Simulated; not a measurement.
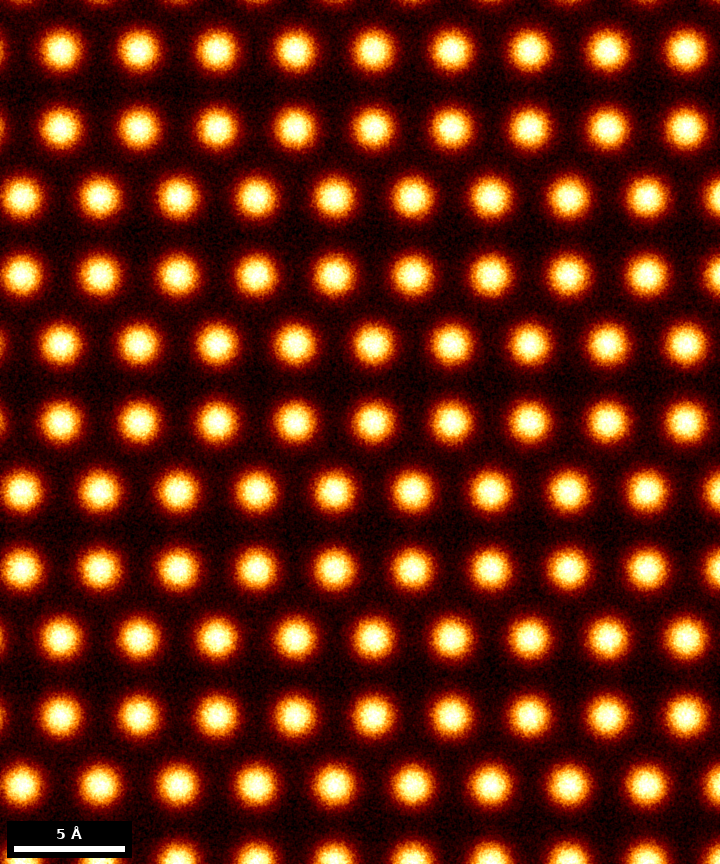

Z-contrast image of RaTe (Cmcm, No. 63). The image is simulated as a sum over atoms of Z^1.7, blurred by a 1.30 Å probe (no channelling). The probe carries 25 % of its weight in a tail 2.5 times as wide. The display is stretched by a gamma of 0.8; percentages refer to the linear signal. Shot noise was added. Atomic positions: the end point of a relaxation at fixed volume with DFT PBEsol, scalar-relativistic, plane waves, PAW; the starting structure was generated, so it need not be a known form of this composition.

Space group Cmcm (No. 63). a = 4.580 Å, b = 13.322 Å, c = 5.585 Å, α = 90.00°, β = 90.00°, γ = 90.00°
```csv
atom,site,symmetry,x,y,z
Ra,4c,m2m,0.5000,0.6180,0.2500
Te,4c,m2m,0.5000,0.8829,0.2500
```

Question: Along which zone axis is the crystal seen: [111], [101], [010] or [201]? (Directions equivalent by symmetry count as one.)

Answer: [101]. The projected cells are 2.60 × 4.37 Å, 97° for [111]; 3.54 × 6.89 Å, 105° for [101]; 2.29 × 2.79 Å, 90° for [010]; 2.38 × 6.77 Å, 100° for [201], and the image repeats as the [101] one does.

The PBEsol fixed-volume relaxation behind this (4 atoms in its input) took 15 s (wall time) on 4 threads (processor not recorded). Launch command: `dft run input.yaml --threads 4 --pin off --max-ram 4096MiB --backend cpu --events-out ev --progress --plain --runs-dir out`. The program was a development build.
